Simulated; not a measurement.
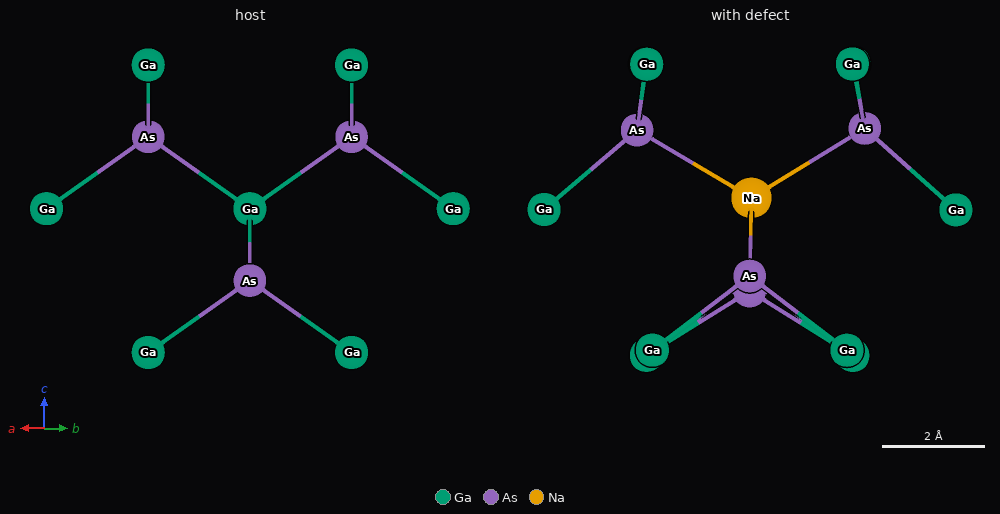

Left: perfect GaAs. Right: the same region with one point defect, after relaxing the atoms in a supercell of 64 sites. The picture is a ball-and-stick view of the atoms within 4.6 Å of one point, in a slice 4.2 Å thick across the line of sight, seen along [110].

Method: DFT, PBEsol, PAW, plane waves. (plane-wave cutoff 420 eV; k-point mesh 1 × 1 × 1; mesh shifted by (0.25, 0.25, 0.25); no spin polarisation) Fermi-Dirac smearing of 0.01 eV. The axes drawn are those of the host's conventional cell.

Q: What kind of defect was made?

A: A gallium atom is replaced by sodium.

The charge state of the cell is 0.

Q: How does the lattice respond?

A: In the host the Ga atom has 4 As at 2.45 Å; the Na atom ends with 4 As at 2.64 to 2.69 Å. Of the host's atoms, an arsenic atom moves furthest from its site, by 0.31 Å. The Na atom itself moves 0.41 Å from where it was put.

Time and hardware: the PBEsol relaxation behind this (64 atoms in its input) took 7.7 s of wall time on one NVIDIA GB200 GPU, with 8 threads of Arm Neoverse V2. The machine was shared, so the time is rough. The program was a development build.
